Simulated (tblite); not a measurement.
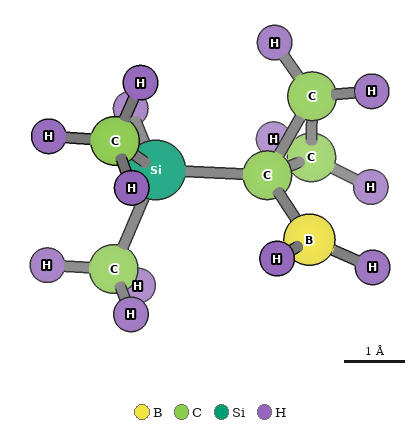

The structure as given in the input (ball-and-stick view, seen at a tilt). Bond lengths as drawn: B–C 1.61 Å, B–H 1.18 Å, C–C 1.52 Å, C–H 1.10 to 1.12 Å, C–Si 1.86 Å and H–Si 1.48 Å.

**Geometry relaxation, with input and output: C5H13BSi (part 1 of 4)**

C5H13BSi, computed with GFN2-xTB geometry optimisation, gas phase (tblite 0.8.0).

Input
```
{"job": {"kind": "relax", "xc": "GFN2-xTB", "basis": "xTB"}, "charge": 0, "multiplicity": 1}
B      1.472200    -0.628900     1.277500
C      0.792600     0.355000     0.195800
Si    -0.882400    -0.074600    -0.496700
C     -2.155200    -0.095500     0.865500
C     -0.824900    -1.744200    -1.320200
C      1.746800     1.065800    -0.742800
C      1.085400     1.836100     0.390300
H      2.644600    -0.723300     1.359000
H      0.784900    -1.251100     2.015000
H     -1.289200     0.941200    -1.486000
H     -2.183300     0.885400     1.371700
H     -1.882600    -0.886200     1.614700
H     -3.159300    -0.329700     0.461300
H     -1.814600    -1.984600    -1.757100
H     -0.547400    -2.505200    -0.579000
H     -0.070300    -1.720100    -2.126700
H      2.839500     0.902700    -0.572500
H      1.348100     1.322900    -1.742100
H      0.297500     2.539100     0.051300
H      1.792300     2.105800     1.218200
```

The first line tells a small driver script what to run in tblite; the rest is the geometry in Å.

Run on 1 CPU thread, shared host.

Launch command:
```bash
OMP_NUM_THREADS=1 python <driver script> task.json out
```

The program's output
```
step      E/eV     max force
  0    -550.47492    1.923
  1    -550.68135    0.905
  2    -550.77811    0.426
  3    -550.80140    0.382
  4    -550.83015    0.351
  5    -550.84279    0.254
  6    -550.85489    0.224
  7    -550.85899    0.131
  8    -550.86153    0.103
  9    -550.86308    0.084
 10    -550.86422    0.076
 11    -550.86508    0.066
 12    -550.86606    0.077
 13    -550.86709    0.068
 14    -550.86792    0.075
 15    -550.86846    0.060
 16    -550.86889    0.050
 17    -550.86940    0.048
 18    -550.86998    0.064
 19    -550.87050    0.074
 20    -550.87095    0.056
 21    -550.87143    0.051
 22    -550.87204    0.055
 23    -550.87278    0.081
 24    -550.87351    0.078
 25    -550.87414    0.055
 26    -550.87479    0.066
 27    -550.87569    0.079
 28    -550.87693    0.129
 29    -550.87829    0.128
 30    -550.87938    0.079
 31    -550.88002    0.048
 32    -550.88045    0.045
 33    -550.88086    0.056
 34    -550.88127    0.060
 35    -550.88163    0.054
 36    -550.88200    0.069
 37    -550.88240    0.055
 38    -550.88290    0.050
 39    -550.88328    0.058
 40    -550.88372    0.058
 41    -550.88418    0.069
 42    -550.88468    0.057
 43    -550.88509    0.042
 44    -550.88537    0.049
 45    -550.88565    0.050
 46    -550.88603    0.066
 47    -550.88643    0.064
 48    -550.88688    0.058
 49    -550.88725    0.041
 50    -550.88770    0.054
 51    -550.88798    0.055
 52    -550.88843    0.046
 53    -550.88871    0.041
 54    -550.88900    0.040
 55    -550.88932    0.055
 56    -550.88973    0.059
 57    -550.89006    0.045
 58    -550.89024    0.033
 59    -550.89035    0.029
 60    -550.89043    0.038
 61    -550.89052    0.028
 62    -550.89061    0.014
 63    -550.89064    0.016
 64    -550.89067    0.015
 65    -550.89069    0.011
 66    -550.89072    0.014
 67    -550.89074    0.016
 68    -550.89076    0.011
 69    -550.89077    0.008
```

Trajectory as extended XYZ (Å, eV, eV/Å), 41 of the 70 frames kept, from step=0 to step=69
```
20
Properties=species:S:1:pos:R:3:forces:R:3 step=0 energy=-550.47492
B     1.4722   -0.6289    1.2775   -0.6590   0.6220  -0.5350
C     0.7926    0.3550    0.1958    1.4170  -0.7290   1.0770
Si   -0.8824   -0.0746   -0.4967   -0.2540   0.5850  -0.3490
C    -2.1552   -0.0955    0.8655   -0.5930  -0.3510   0.9970
C    -0.8249   -1.7442   -1.3202   -0.0230  -0.6140  -0.6320
C     1.7468    1.0658   -0.7428    0.0650   0.7570   0.5640
C     1.0854    1.8361    0.3903    0.7320  -0.0320  -0.5070
H     2.6446   -0.7233    1.3590   -0.2450   0.0570  -0.0300
H     0.7849   -1.2511    2.0150    0.2250   0.1610  -0.2340
H    -1.2892    0.9412   -1.4860    0.0380   0.1040  -0.0850
H    -2.1833    0.8854    1.3717   -0.1730  -0.6500  -0.1150
H    -1.8826   -0.8862    1.6147   -0.4380   0.8470  -0.5850
H    -3.1593   -0.3297    0.4613    0.5820   0.1910   0.4330
H    -1.8146   -1.9846   -1.7571    0.7480  -0.0620   0.2420
H    -0.5474   -2.5052   -0.5790   -0.1320   0.1040  -0.4980
H    -0.0703   -1.7201   -2.1267   -0.4660  -0.3270   0.3890
H     2.8395    0.9027   -0.5725   -1.1550   0.0500  -0.7480
H     1.3481    1.3229   -1.7421    0.7910  -0.3770   0.6100
H     0.2975    2.5391    0.0513    0.7390  -0.3860   0.8070
H     1.7923    2.1058    1.2182   -1.1980   0.0520  -0.8020
20
Properties=species:S:1:pos:R:3:forces:R:3 step=2 energy=-550.77811
B     1.4572   -0.6117    1.2651    0.1840  -0.0780   0.1980
C     0.8292    0.3348    0.2227   -0.2260   0.1780  -0.2890
Si   -0.8863   -0.0592   -0.5011    0.1570   0.0120   0.1550
C    -2.1685   -0.1020    0.8874    0.1750   0.1660  -0.3150
C    -0.8245   -1.7559   -1.3333    0.0490   0.2860   0.1790
C     1.7489    1.0897   -0.7246   -0.0200  -0.0600  -0.0430
C     1.1081    1.8337    0.3731   -0.0620  -0.0870  -0.0070
H     2.6314   -0.7205    1.3575   -0.2110   0.0710  -0.0210
H     0.7928   -1.2442    2.0047    0.0350   0.0900  -0.1640
H    -1.2881    0.9481   -1.4913    0.0390   0.1670  -0.0980
H    -2.1915    0.8646    1.3716   -0.1890  -0.0050   0.2330
H    -1.8976   -0.8621    1.6015   -0.1060  -0.0750   0.2560
H    -3.1440   -0.3241    0.4772   -0.1560  -0.0030   0.1410
H    -1.7929   -1.9904   -1.7521   -0.0070  -0.2080  -0.1030
H    -0.5518   -2.5039   -0.5973   -0.0090  -0.1530  -0.1510
H    -0.0831   -1.7343   -2.1183    0.0460  -0.2640  -0.1650
H     2.8028    0.9043   -0.6016    0.1000  -0.0470  -0.3860
H     1.3779    1.3076   -1.7204    0.3150  -0.2160   0.0570
H     0.3238    2.5249    0.0829    0.1050  -0.0540   0.4090
H     1.7508    2.1112    1.1931   -0.2180   0.2770   0.1120
20
Properties=species:S:1:pos:R:3:forces:R:3 step=3 energy=-550.80140
B     1.4584   -0.6109    1.2668    0.0940   0.0000   0.0860
C     0.8300    0.3353    0.2214   -0.2020   0.1060  -0.2070
Si   -0.8842   -0.0571   -0.4992    0.1170   0.0370   0.0490
C    -2.1673   -0.1002    0.8851    0.1340   0.0850  -0.1790
C    -0.8237   -1.7528   -1.3320    0.0360   0.1940   0.0970
C     1.7488    1.0917   -0.7231    0.0530  -0.1550  -0.0770
C     1.1099    1.8320    0.3710   -0.0750  -0.0560   0.1180
H     2.6265   -0.7190    1.3570   -0.0740   0.0620  -0.0040
H     0.7943   -1.2419    2.0009   -0.0220   0.0370  -0.0950
H    -1.2873    0.9516   -1.4935    0.0570   0.1210  -0.0500
H    -2.1955    0.8620    1.3753   -0.1680   0.0510   0.2250
H    -1.9011   -0.8604    1.6040   -0.0910  -0.0480   0.1990
H    -3.1446   -0.3235    0.4814   -0.1640  -0.0060   0.0940
H    -1.7903   -1.9944   -1.7531   -0.0070  -0.1610  -0.0830
H    -0.5525   -2.5063   -0.6019    0.0050  -0.1440  -0.1000
H    -0.0840   -1.7403   -2.1199    0.0440  -0.2180  -0.1430
H     2.8001    0.9037   -0.6114    0.2250  -0.0660  -0.3010
H     1.3866    1.3023   -1.7169    0.1870  -0.1490  -0.1230
H     0.3286    2.5224    0.0933   -0.0600   0.0530   0.2890
H     1.7424    2.1163    1.1919   -0.0890   0.2550   0.2050
20
Properties=species:S:1:pos:R:3:forces:R:3 step=5 energy=-550.84279
B     1.4597   -0.6050    1.2689   -0.1030   0.0930  -0.1070
C     0.8280    0.3372    0.2146    0.0820  -0.0440   0.0550
Si   -0.8778   -0.0491   -0.4981   -0.1140   0.0240  -0.1490
C    -2.1632   -0.0951    0.8802   -0.1300  -0.0180   0.2120
C    -0.8205   -1.7438   -1.3301    0.0170  -0.1830  -0.1460
C     1.7531    1.0878   -0.7227    0.1130  -0.0720  -0.0680
C     1.1118    1.8267    0.3741    0.0170   0.0690   0.1300
H     2.6177   -0.7128    1.3563    0.1580   0.0570   0.0220
H     0.7945   -1.2370    1.9903   -0.1050  -0.0410   0.0240
H    -1.2820    0.9635   -1.4989    0.0840   0.0360   0.0340
H    -2.2115    0.8587    1.3928   -0.0790   0.0260   0.0890
H    -1.9132   -0.8560    1.6151   -0.0380   0.0520  -0.0040
H    -3.1517   -0.3219    0.4940   -0.0120   0.0180   0.0180
H    -1.7834   -2.0084   -1.7577    0.0350   0.0010  -0.0050
H    -0.5535   -2.5167   -0.6158    0.0170  -0.0220  -0.0140
H    -0.0850   -1.7621   -2.1281   -0.0040  -0.0680  -0.0270
H     2.8071    0.8985   -0.6443    0.2250  -0.0780  -0.0640
H     1.4106    1.2857   -1.7207   -0.0340  -0.0220  -0.2510
H     0.3314    2.5223    0.1263   -0.2110   0.1030   0.0400
H     1.7227    2.1381    1.2010    0.0840   0.0700   0.2100
20
Properties=species:S:1:pos:R:3:forces:R:3 step=7 energy=-550.85899
B     1.4572   -0.5995    1.2665    0.0150  -0.0290  -0.0040
C     0.8303    0.3384    0.2115    0.0520   0.0210  -0.0110
Si   -0.8811   -0.0460   -0.5036   -0.0920  -0.0860   0.0070
C    -2.1678   -0.0920    0.8871   -0.0750   0.0130   0.0840
C    -0.8178   -1.7484   -1.3359    0.0020  -0.1060  -0.0690
C     1.7602    1.0841   -0.7260    0.0490   0.1180  -0.0310
C     1.1141    1.8279    0.3803    0.0750   0.0930  -0.0450
H     2.6205   -0.7061    1.3572    0.0290   0.0640   0.0230
H     0.7889   -1.2362    1.9857   -0.0560   0.0010  -0.0110
H    -1.2746    0.9721   -1.5001    0.0570   0.0350   0.0180
H    -2.2240    0.8587    1.4066   -0.0360   0.0230   0.0340
H    -1.9207   -0.8524    1.6217    0.0030   0.0090   0.0010
H    -3.1563   -0.3201    0.5013   -0.0110   0.0160   0.0020
H    -1.7793   -2.0156   -1.7611   -0.0280   0.0070  -0.0290
H    -0.5529   -2.5232   -0.6231    0.0260  -0.0020   0.0270
H    -0.0848   -1.7767   -2.1348    0.0250  -0.0140  -0.0400
H     2.8220    0.8917   -0.6637   -0.0230  -0.0230   0.0320
H     1.4210    1.2759   -1.7342   -0.0200  -0.0050   0.0080
H     0.3226    2.5262    0.1450   -0.0210  -0.0580  -0.0060
H     1.7175    2.1519    1.2165    0.0300  -0.0760   0.0090
20
Properties=species:S:1:pos:R:3:forces:R:3 step=9 energy=-550.86308
B     1.4576   -0.5998    1.2654    0.0220  -0.0020  -0.0070
C     0.8331    0.3406    0.2094   -0.0220   0.0200  -0.0380
Si   -0.8866   -0.0506   -0.5043    0.0450  -0.0340   0.0620
C    -2.1729   -0.0903    0.8931    0.0100   0.0210  -0.0350
C    -0.8172   -1.7553   -1.3409   -0.0050   0.0210   0.0130
C     1.7642    1.0895   -0.7282   -0.0050   0.0470  -0.0070
C     1.1187    1.8327    0.3792    0.0190   0.0020  -0.0350
H     2.6233   -0.7006    1.3591   -0.0270   0.0500   0.0310
H     0.7841   -1.2361    1.9840   -0.0080   0.0230  -0.0480
H    -1.2693    0.9759   -1.4989    0.0430   0.0040   0.0310
H    -2.2291    0.8606    1.4120   -0.0290   0.0140   0.0250
H    -1.9221   -0.8515    1.6237   -0.0080  -0.0100   0.0340
H    -3.1588   -0.3188    0.5029   -0.0440   0.0090   0.0190
H    -1.7805   -2.0171   -1.7639   -0.0230  -0.0330  -0.0400
H    -0.5510   -2.5250   -0.6230    0.0140  -0.0180  -0.0030
H    -0.0831   -1.7808   -2.1390    0.0110  -0.0200  -0.0300
H     2.8253    0.8888   -0.6655   -0.0500   0.0110   0.0240
H     1.4214    1.2739   -1.7378    0.0070   0.0160   0.0510
H     0.3184    2.5242    0.1482    0.0430  -0.0560  -0.0010
H     1.7194    2.1503    1.2214    0.0080  -0.0640  -0.0450
20
Properties=species:S:1:pos:R:3:forces:R:3 step=10 energy=-550.86422
B     1.4580   -0.5998    1.2647    0.0040   0.0240  -0.0210
C     0.8339    0.3416    0.2082   -0.0200   0.0050  -0.0250
Si   -0.8874   -0.0528   -0.5030    0.0640   0.0010   0.0410
C    -2.1746   -0.0894    0.8945    0.0170   0.0090  -0.0330
C    -0.8171   -1.7573   -1.3425   -0.0070   0.0340   0.0180
C     1.7654    1.0926   -0.7289   -0.0210  -0.0140   0.0020
C     1.1210    1.8343    0.3778   -0.0110  -0.0390  -0.0040
H     2.6236   -0.6975    1.3605   -0.0240   0.0430   0.0350
H     0.7823   -1.2355    1.9822    0.0030   0.0220  -0.0540
H    -1.2664    0.9771   -1.4976    0.0400  -0.0150   0.0430
H    -2.2314    0.8615    1.4143   -0.0210   0.0020   0.0130
H    -1.9228   -0.8513    1.6250   -0.0190   0.0020   0.0260
H    -3.1605   -0.3181    0.5039   -0.0350   0.0090   0.0250
H    -1.7814   -2.0183   -1.7658    0.0020  -0.0350  -0.0280
H    -0.5501   -2.5259   -0.6230    0.0040  -0.0150  -0.0220
H    -0.0823   -1.7825   -2.1409   -0.0080  -0.0170  -0.0090
H     2.8248    0.8882   -0.6655   -0.0190   0.0160   0.0190
H     1.4217    1.2738   -1.7376    0.0020   0.0320   0.0170
H     0.3183    2.5221    0.1491    0.0290  -0.0200  -0.0090
H     1.7201    2.1480    1.2216    0.0210  -0.0430  -0.0320
20
Properties=species:S:1:pos:R:3:forces:R:3 step=12 energy=-550.86606
B     1.4586   -0.5979    1.2621   -0.0150   0.0400  -0.0190
C     0.8347    0.3427    0.2052    0.0080  -0.0390   0.0090
Si   -0.8855   -0.0558   -0.4995    0.0040   0.0190  -0.0150
C    -2.1766   -0.0878    0.8958   -0.0060  -0.0130   0.0150
C    -0.8174   -1.7591   -1.3444   -0.0040   0.0050  -0.0010
C     1.7662    1.0960   -0.7301   -0.0150  -0.0750  -0.0090
C     1.1236    1.8345    0.3761   -0.0360  -0.0500   0.0410
H     2.6228   -0.6899    1.3649    0.0020   0.0360   0.0350
H     0.7797   -1.2333    1.9761    0.0040   0.0060  -0.0440
H    -1.2593    0.9782   -1.4930    0.0310  -0.0240   0.0430
H    -2.2363    0.8625    1.4185    0.0000  -0.0180  -0.0170
H    -1.9255   -0.8501    1.6281   -0.0300   0.0260  -0.0030
H    -3.1647   -0.3164    0.5072    0.0090   0.0100   0.0200
H    -1.7818   -2.0222   -1.7700    0.0400  -0.0130   0.0060
H    -0.5486   -2.5282   -0.6249   -0.0110  -0.0040  -0.0390
H    -0.0821   -1.7864   -2.1441   -0.0310   0.0030   0.0250
H     2.8233    0.8881   -0.6646    0.0300   0.0140   0.0080
H     1.4223    1.2755   -1.7370   -0.0110   0.0480  -0.0420
H     0.3194    2.5182    0.1502   -0.0080   0.0390  -0.0160
H     1.7224    2.1422    1.2203    0.0390  -0.0090   0.0020
20
Properties=species:S:1:pos:R:3:forces:R:3 step=14 energy=-550.86792
B     1.4589   -0.5937    1.2587    0.0060   0.0050   0.0240
C     0.8354    0.3416    0.2018    0.0110  -0.0470   0.0020
Si   -0.8836   -0.0587   -0.4958   -0.0690  -0.0140  -0.0270
C    -2.1790   -0.0866    0.8974   -0.0160  -0.0150   0.0300
C    -0.8180   -1.7603   -1.3461    0.0010  -0.0210  -0.0060
C     1.7660    1.0951   -0.7323   -0.0040  -0.0310  -0.0090
C     1.1240    1.8314    0.3765   -0.0100  -0.0200   0.0140
H     2.6219   -0.6786    1.3726    0.0210   0.0350   0.0310
H     0.7769   -1.2305    1.9660   -0.0070  -0.0240  -0.0120
H    -1.2493    0.9779   -1.4849    0.0040   0.0080   0.0020
H    -2.2417    0.8627    1.4219    0.0250  -0.0060  -0.0310
H    -1.9304   -0.8476    1.6319   -0.0210   0.0130  -0.0040
H    -3.1691   -0.3138    0.5121    0.0270   0.0010  -0.0050
H    -1.7800   -2.0275   -1.7745    0.0220   0.0100   0.0240
H    -0.5477   -2.5313   -0.6295   -0.0140  -0.0090  -0.0180
H    -0.0837   -1.7902   -2.1463   -0.0120   0.0300   0.0210
H     2.8234    0.8890   -0.6629    0.0200   0.0070  -0.0170
H     1.4224    1.2810   -1.7387    0.0010   0.0300  -0.0300
H     0.3205    2.5161    0.1504    0.0000   0.0400   0.0040
H     1.7279    2.1348    1.2188    0.0150   0.0080   0.0060
```

Run time: the GFN2-xTB geometry optimisation behind this (20 atoms in its input) took 0.82 s of wall time on one thread of Arm Neoverse N1, with a peak memory of 0.18 GiB. The machine was shared with other jobs, which can slow a run.
